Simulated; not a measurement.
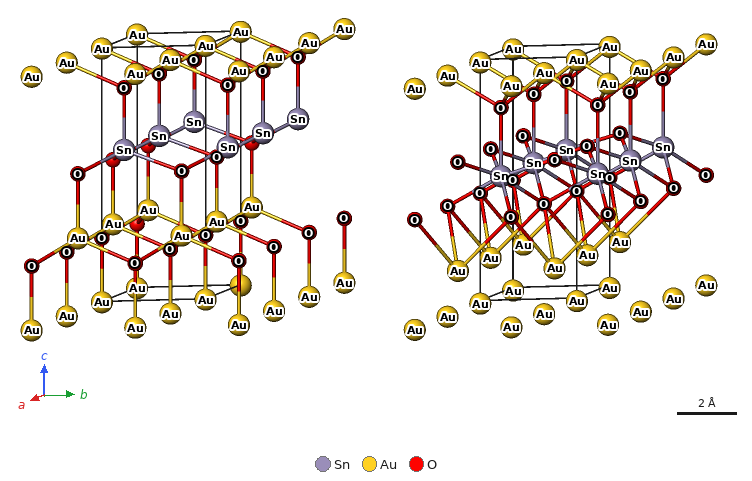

Two geometries of a crystal of SnAu2O3 (built on the MnCd2Te3-156 type type), drawn at one scale. One is the start of a relaxation, the other its converged end. The picture is a ball-and-stick view of the cell of the calculation, repeated 3 × 2 × 1 with one cell outlined, seen slightly off an axis.

All numbers below come from DFT, PBEsol, plane waves, PAW. Set-up: plane-wave cutoff 420 eV; k-point mesh 6 × 6 × 4; occupations fermi dirac; smearing width 0.03 eV; no spin polarisation; cell and atoms relaxed; force threshold 0.01 eV/Å; at most 120 steps.

Q: Which one is relaxed?

A: The right one is the relaxed one. Over 20 accepted moves (23 points after the start) the energy falls by 502 meV per atom. Largest force component: 1.3 eV/Å at the start, 0.0031 eV/Å at the end. The pressure goes from 0.19 to −0.02 GPa. The line search rejected the trial step at point 14 of the run, counted from 0. At 2 points the geometry stayed and the basis and grid were re-selected for the new cell (energy shift of 4.1 meV per atom at most each time). An O atom moves most relative to the cell: 1.61 Å along +c. Largest moves by element: O 1.61 Å, Au 1.06 Å, Sn 0.69 Å. The drawn cell changes as follows: a = b 3.599 → 3.355 Å (−6.8 %), c 8.746 → 8.313 Å (−5.0 %); the volume changes by −17.4 %. Among the contacts that change: O–Sn 4.173 → 2.245 Å, Au–O 2.217 → 3.803 Å, Au–O 2.225 → 3.751 Å, Au–Au 3.633 → 2.680 Å. New near contacts form, among them: O–Sn (4.17 → 2.25 Å). Near contacts open, among them: Au–O (2.22 → 3.80 Å), Au–O (2.23 → 3.75 Å). Bond angles that change, for instance: O–Sn–O 106.9° → 71.0°, Au–O–Au 108.6° → 100.4°, O–Au–O 108.6° → 100.4°. The space group stays P3m1 (No. 156). Cost: 32 s on 2 threads of AMD EPYC 9R45 96-Core Processor (Zen 5) (shared host), peak memory 0.44 GiB.
